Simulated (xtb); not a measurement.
**Si4PH11O: calculation of the molecule and its ions**

System: Si4PH11O, SMILES [SiH3][SiH2]O[SiH]([SiH3])P.
Method: GFN1-xTB (xtb 6.7.1).

The geometry was optimised with GFN2-xTB.

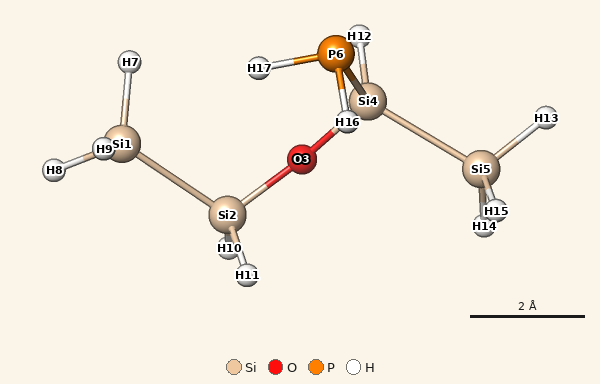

*The structure as given in the input (ball-and-stick view, seen at a tilt; atoms are numbered from 1 in the order of the input).*

### The input (coord)
```
$coord
      0.479253442466     -5.850308622923     -0.543938767712  si
      2.257674698352     -2.060292804634     -1.743461322580  si
      0.156166966939      0.176273652905     -1.469375445464  o
     -1.857562985985      2.077016880837     -0.133225691786  si
     -0.087059682562      6.077264730490     -0.275408685403  si
     -2.794583684880      0.711122837958      3.810935086488  p
     -2.288666206796     -5.908190934120     -0.736501859812  h
      1.427121169317     -7.939155189300     -2.099202265541  h
      1.062120568346     -6.522918842461      2.087183607388  h
      3.003379524390     -1.803290051685     -4.398129685193  h
      4.393953390457     -1.235502940280     -0.167694296299  h
     -4.179923009582      1.598216972641     -1.584440869192  h
     -2.060614058076      8.018882734498     -0.334651599410  h
      1.489614412259      6.465546757317     -2.519023821387  h
      1.521550783765      6.646128985786      1.915426399921  h
     -0.456142091962      1.312490382598      4.820653549398  h
     -2.066264339188     -1.763246755105      3.370893461107  h
$end
```

Run on 1 thread of Intel Xeon @ 2.70GHz, 189 GiB of memory available, shared host.

Launch command:
```bash
xtb coord --vipea --acc 0.001 --gfn 2 | tee xtb.out
```

### Log
```
* xtb version 6.7.1
   ID    Z sym.   atoms
    1   14 si     1, 2, 4, 5
    2    8 o      3
    3   15 p      6
    4    1 h      7-17

           -------------------------------------------------
          |                Calculation Setup                |
           -------------------------------------------------

          program call               : xtb coord --vipea --acc 0.001 --gfn 2
          coordinate file            : coord
          omp threads                :                     1

           -------------------------------------------------
          |                 G F N 1 - x T B                 |
           -------------------------------------------------

      * Hamiltonian:
        H0-scaling (s, p, d)           1.850000    2.250000    2.000000
        zeta-weighting                 0.000000
      * Dispersion:
        s8                             2.400000
        a1                             0.630000
        a2                             5.000000
        s9                             0.000000
      * Repulsion:
        kExp                           1.500000
        rExp                           1.000000
      * Coulomb:
        alpha                          2.000000
        third order                    atomic
        anisotropic                    false
      * Halogen bond correction:
        rad-scale                      1.300000
        damping                        0.440000

          ...................................................
          :                      SETUP                      :
          :.................................................:
          :  # basis functions                  76          :
          :  # atomic orbitals                  71          :
          :  # shells                           39          :
          :  # electrons                        38          :
          :  # halogen bonds                     0          :
          :  max. iterations                   250          :
          :  Hamiltonian                  GFN1-xTB          :
          :  restarted?                      false          :
          :  GBSA solvation                  false          :
          :  PC potential                    false          :
          :  electronic temp.          300.0000000     K    :
          :  accuracy                    0.0010000          :
          :  -> integral cutoff          0.5500000E+02      :
          :  -> integral neglect         0.1000000E-10      :
          :  -> SCF convergence          0.1000000E-08 Eh   :
          :  -> wf. convergence          0.2000000E-07 e    :
          :  Broyden damping             0.4000000          :
          :  net charge                          0          :
          :  unpaired electrons                  0          :
          ...................................................

 iter      E             dE          RMSdq      gap      omega  full diag
   1    -20.9202585 -0.209203E+02  0.528E+00    3.06       0.0  T
   2    -20.9685244 -0.482659E-01  0.311E+00    3.74       1.0  T
   3    -20.9416515  0.268730E-01  0.129E+00    2.75       1.0  T
   4    -20.9783445 -0.366930E-01  0.346E-01    3.44       1.0  T
   5    -20.9800489 -0.170448E-02  0.706E-02    3.43       1.0  T
   6    -20.9801712 -0.122220E-03  0.210E-02    3.41       1.2  T
   7    -20.9801740 -0.286643E-05  0.934E-03    3.41       2.6  T
   8    -20.9801745 -0.446859E-06  0.117E-03    3.41      20.7  T
   9    -20.9801745 -0.679054E-08  0.346E-04    3.41      70.2  T
  10    -20.9801745 -0.997911E-09  0.773E-05    3.41     313.6  T
  11    -20.9801745 -0.368487E-10  0.192E-05    3.41    1261.6  T
  12    -20.9801745 -0.254730E-11  0.738E-06    3.41    3287.1  T
  13    -20.9801745 -0.188294E-12  0.169E-06    3.41   14369.7  T
  14    -20.9801745 -0.603961E-13  0.377E-07    3.41   64285.0  T
  15    -20.9801745  0.355271E-14  0.158E-07    3.41  100000.0  T
  16    -20.9801745  0.177636E-13  0.131E-08    3.41  100000.0  T

   *** convergence criteria satisfied after 16 iterations ***

         #    Occupation            Energy/Eh            Energy/eV
      -------------------------------------------------------------
         1        2.0000           -0.7809934             -21.2519
       ...           ...                  ...                  ...
        13        2.0000           -0.4741981             -12.9036
        14        2.0000           -0.4728517             -12.8669
        15        2.0000           -0.4606435             -12.5347
        16        2.0000           -0.4591127             -12.4931
        17        2.0000           -0.4254441             -11.5769
        18        2.0000           -0.4138081             -11.2603
        19        2.0000           -0.3867201             -10.5232 (HOMO)
        20                         -0.2613743              -7.1124 (LUMO)
        21                         -0.2534453              -6.8966
        22                         -0.2467156              -6.7135
        23                         -0.2441807              -6.6445
        24                         -0.1972224              -5.3667
       ...                                ...                  ...
        71                          1.8476578              50.2773
      -------------------------------------------------------------
                  HL-Gap            0.1253458 Eh            3.4108 eV
             Fermi-level           -0.3240472 Eh           -8.8178 eV

 SCC (total)                   0 d,  0 h,  0 min,  0.045 sec
 SCC setup                      ...        0 min,  0.000 sec (  0.332%)
 Dispersion                     ...        0 min,  0.000 sec (  0.278%)
 classical contributions        ...        0 min,  0.000 sec (  0.064%)
 integral evaluation            ...        0 min,  0.009 sec ( 20.173%)
 iterations                     ...        0 min,  0.015 sec ( 33.857%)
 molecular gradient             ...        0 min,  0.020 sec ( 44.597%)
 printout                       ...        0 min,  0.000 sec (  0.664%)

         :::::::::::::::::::::::::::::::::::::::::::::::::::::
         ::                     SUMMARY                     ::
         :::::::::::::::::::::::::::::::::::::::::::::::::::::
         :: total energy             -20.829029038444 Eh    ::
         :: gradient norm              0.041528162991 Eh/a0 ::
         :: HOMO-LUMO gap              3.410833614682 eV    ::
         ::.................................................::
         :: SCC energy               -20.980174471608 Eh    ::
         :: -> electrostatic           0.036223063112 Eh    ::
         :: repulsion energy           0.160132181865 Eh    ::
         :: dispersion energy         -0.008986748701 Eh    ::
         :: halogen bond corr.         0.000000000000 Eh    ::
         :: add. restraining           0.000000000000 Eh    ::
         :: total charge               0.000000000000 e     ::
         :::::::::::::::::::::::::::::::::::::::::::::::::::::

           -------------------------------------------------
          |        vertical delta SCC IP calculation        |
           -------------------------------------------------

 iter      E             dE          RMSdq      gap      omega  full diag
   1    -20.4482361 -0.204482E+02  0.138E+00    3.41       0.0  T
   2    -20.3758070  0.724291E-01  0.208E+00    3.10       1.0  T
   3    -20.5099824 -0.134175E+00  0.652E-01    3.69       1.0  T
   4    -20.5070408  0.294160E-02  0.603E-01    3.61       1.0  T
   5    -20.5072693 -0.228480E-03  0.433E-01    3.58       1.0  T
   6    -20.5102429 -0.297358E-02  0.268E-01    3.57       1.0  T
   7    -20.5128427 -0.259987E-02  0.869E-02    3.59       1.0  T
   8    -20.5131292 -0.286492E-03  0.164E-02    3.59       1.5  T
   9    -20.5131319 -0.271248E-05  0.142E-02    3.59       1.7  T
  10    -20.5131385 -0.652559E-05  0.139E-03    3.59      17.5  T
  11    -20.5131384  0.575081E-07  0.162E-03    3.59      15.0  T
  12    -20.5131385 -0.517434E-07  0.776E-04    3.59      31.3  T
  13    -20.5131385 -0.243894E-07  0.458E-05    3.59     529.3  T
  14    -20.5131385  0.672387E-10  0.471E-05    3.59     515.3  T
  15    -20.5131385 -0.846754E-10  0.145E-05    3.59    1671.0  T
  16    -20.5131385 -0.784084E-11  0.353E-06    3.59    6871.7  T
  17    -20.5131385 -0.394351E-12  0.161E-06    3.59   15044.2  T
  18    -20.5131385 -0.195399E-12  0.895E-08    3.59  100000.0  T
  19    -20.5131385  0.103029E-12  0.387E-08    3.59  100000.0  T
     SCC iter.                  ...        0 min,  0.018 sec
     gradient                   ...        0 min,  0.018 sec
------------------------------------------------------------------------
empirical IP shift (eV):    4.8455
delta SCC IP (eV):    7.8632
------------------------------------------------------------------------
           -------------------------------------------------
          |        vertical delta SCC EA calculation        |
           -------------------------------------------------

 iter      E             dE          RMSdq      gap      omega  full diag
   1    -21.1083496 -0.211083E+02  0.148E+00    0.16       0.0  T
   2    -21.1143334 -0.598388E-02  0.149E+00    0.18       1.0  T
   3    -21.1416053 -0.272718E-01  0.114E+00    0.16       1.0  T
   4    -21.1483642 -0.675891E-02  0.955E-01    0.22       1.0  T
   5    -21.1515115 -0.314733E-02  0.585E-01    0.19       1.0  T
   6    -21.1621138 -0.106022E-01  0.161E-01    0.24       1.0  T
   7    -21.1623945 -0.280757E-03  0.445E-02    0.23       1.0  T
   8    -21.1624285 -0.339920E-04  0.291E-02    0.23       1.0  T
   9    -21.1624676 -0.390410E-04  0.535E-03    0.23       4.5  T
  10    -21.1624676 -0.945201E-07  0.238E-03    0.23      10.2  T
  11    -21.1624679 -0.232466E-06  0.348E-04    0.23      69.7  T
  12    -21.1624679 -0.378442E-09  0.278E-04    0.23      87.3  T
  13    -21.1624679 -0.303522E-08  0.863E-05    0.23     281.2  T
  14    -21.1624679 -0.226485E-09  0.271E-05    0.23     896.3  T
  15    -21.1624679 -0.307878E-10  0.240E-06    0.23   10090.6  T
  16    -21.1624679 -0.138556E-12  0.109E-06    0.23   22217.3  T
  17    -21.1624679 -0.142109E-13  0.239E-07    0.23  100000.0  T
  18    -21.1624679  0.710543E-14  0.549E-08    0.23  100000.0  T
  19    -21.1624679  0.142109E-13  0.910E-09    0.23  100000.0  T
     SCC iter.                  ...        0 min,  0.018 sec
     gradient                   ...        0 min,  0.020 sec
------------------------------------------------------------------------
empirical EA shift (eV):    4.8455
delta SCC EA (eV):    0.1150
------------------------------------------------------------------------
           -------------------------------------------------
          |                Property Printout                |
           -------------------------------------------------

    * Orbital Energies and Occupations

         #    Occupation            Energy/Eh            Energy/eV
      -------------------------------------------------------------
         1        2.0000           -0.6206165             -16.8878
       ...           ...                  ...                  ...
         8        2.0000           -0.4088972             -11.1267
         9        2.0000           -0.3716158             -10.1122
        10        2.0000           -0.3578342              -9.7372
        11        2.0000           -0.3396716              -9.2429
        12        2.0000           -0.3372095              -9.1759
        13        2.0000           -0.3358394              -9.1387
        14        2.0000           -0.3323819              -9.0446
        15        2.0000           -0.3169596              -8.6249
        16        2.0000           -0.3125926              -8.5061
        17        2.0000           -0.2846590              -7.7460
        18        2.0000           -0.2703613              -7.3569
        19        2.0000           -0.2457489              -6.6872
        20        0.9883           -0.1058035              -2.8791 (HOMO)
        21        0.0112           -0.0973356              -2.6486 (LUMO)
        22        0.0005           -0.0942694              -2.5652
        23        0.0000           -0.0885146              -2.4086
        24                         -0.0462402              -1.2583
        25                         -0.0315049              -0.8573
        26                         -0.0270498              -0.7361
        27                         -0.0182701              -0.4972
        28                         -0.0028702              -0.0781
        29                          0.0008651               0.0235
        30                          0.0062739               0.1707
        31                          0.0196477               0.5346
       ...                                ...                  ...
        71                          2.0046150              54.5483
      -------------------------------------------------------------
                  HL-Gap            0.0084680 Eh            0.2304 eV
             Fermi-level           -0.1386824 Eh           -3.7737 eV

  Mulliken/CM5 charges         n(s)   n(p)   n(d)
     1si   -0.06864 -0.32037   1.285  2.268  0.515
     2si    0.16945  0.00086   1.152  1.931  0.748
     3o    -0.36743 -0.38686   1.637  4.731  0.000
     4si    0.19429  0.09952   1.152  1.861  0.793
     5si   -0.03867 -0.28961   1.289  2.244  0.505
     6p    -0.10928 -0.28078   1.741  3.320  0.049
     7h    -0.08358  0.00087   1.084  0.000  0.000
     8h    -0.09606 -0.01148   1.096  0.000  0.000
     9h    -0.08895 -0.00503   1.089  0.000  0.000
    10h    -0.09126 -0.00188   1.091  0.000  0.000
    11h    -0.09499 -0.00709   1.095  0.000  0.000
    12h    -0.08904  0.00062   1.089  0.000  0.000
    13h    -0.10418 -0.01932   1.104  0.000  0.000
    14h    -0.08016  0.00488   1.080  0.000  0.000
    15h    -0.08566 -0.00161   1.086  0.000  0.000
    16h     0.00995  0.10065   0.990  0.000  0.000
    17h     0.02420  0.11662   0.976  0.000  0.000

Wiberg/Mayer (AO) data.
largest (>0.10) Wiberg bond orders for each atom

 ---------------------------------------------------------------------------
     #   Z sym  total        # sym  WBO       # sym  WBO       # sym  WBO
 ---------------------------------------------------------------------------
     1  14 si   4.182 --     2 si   1.160     8 h    0.934     9 h    0.930
                             7 h    0.923
     2  14 si   4.597 --     3 o    1.232     1 si   1.160    10 h    0.919
                            11 h    0.915     4 si   0.144     5 si   0.110
     3   8 o    2.560 --     2 si   1.232     4 si   1.230
     4  14 si   4.733 --     3 o    1.230     5 si   1.098     6 p    1.065
                            12 h    0.910     2 si   0.144
     5  14 si   4.157 --     4 si   1.098    15 h    0.931    14 h    0.927
                            13 h    0.927     2 si   0.110
     6  15 p    3.105 --     4 si   1.065    16 h    0.945    17 h    0.942
     7   1 h    0.981 --     1 si   0.923
     8   1 h    0.985 --     1 si   0.934
     9   1 h    0.987 --     1 si   0.930
    10   1 h    0.988 --     2 si   0.919
    11   1 h    0.986 --     2 si   0.915
    12   1 h    0.989 --     4 si   0.910
    13   1 h    0.976 --     5 si   0.927
    14   1 h    0.985 --     5 si   0.927
    15   1 h    0.987 --     5 si   0.931
    16   1 h    1.007 --     6 p    0.945
    17   1 h    1.009 --     6 p    0.942
 ---------------------------------------------------------------------------

Topologies differ in total number of bonds
Writing topology from bond orders to xtbtopo.mol

 dipole moment from electron density (au)
     X       Y       Z
  -0.0556   0.1509   0.5094  total (Debye):    1.358

           -------------------------------------------------
          | TOTAL ENERGY              -21.011322447507 Eh   |
          | GRADIENT NORM               0.065700510197 Eh/α |
          | HOMO-LUMO GAP               0.230424852501 eV   |
           -------------------------------------------------

------------------------------------------------------------------------
------------------------------------------------------------------------
 total:
 *  cpu-time:     0 d,  0 h,  0 min,  0.153 sec
 * ratio c/w:     0.995 speedup
 SCF:
 *  cpu-time:     0 d,  0 h,  0 min,  0.137 sec
 * ratio c/w:     0.995 speedup
```

### Standard error
```
normal termination of xtb
```

### Results in brief

```json
{"quantity": "outcome", "value": "converged"}
{"quantity": "electrons treated", "value": "38"}
{"quantity": "total energy", "value": "−20.829029 hartree"}
{"quantity": "dispersion energy", "value": "−0.008987 hartree"}
{"quantity": "basis functions", "value": "76"}
{"quantity": "peak memory", "value": "0.072 GiB"}
```
